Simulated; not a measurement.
# Relaxation around Ti on the B site in BN

Ti on the B site in BN, a crystal with space group F4̄3m: charge state −1, in a supercell of 64 atoms whose total spin moment was set to 2 μB. The atoms were relaxed with r²SCAN.

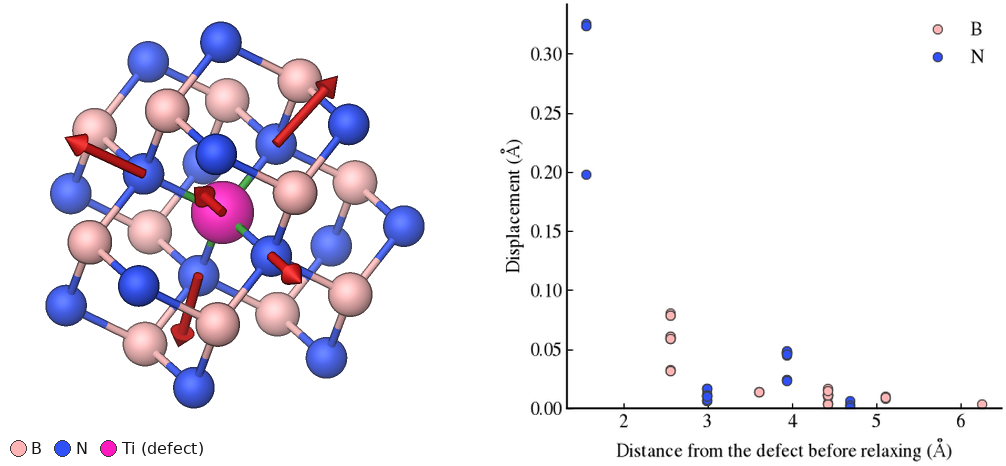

Left: the surroundings of the defect before relaxing, with arrows 5 times as long as the displacements. Right: how far each other atom moves.

The nearest neighbours of the Ti atom are four N. Their distance from it grows from 1.56 to 1.86 Å on average. They don't all do so alike: afterwards they lie between 1.84 and 1.94 Å away. Ti itself leaves the site's centre by 0.18 Å. The largest displacement of another atom is 0.33 Å; beyond 3.6 Å, half the shortest distance between a defect and its periodic image, no atom moves by more than 0.05 Å.

Cost of the run (relaxation of atoms, r2SCAN, spin-polarised, TiB31N32, 64 atoms, charge -1, k-mesh 1×1×1, cutoff 500 eV): 4.5 min of wall time on 4 threads of Arm Neoverse V2, shared host.
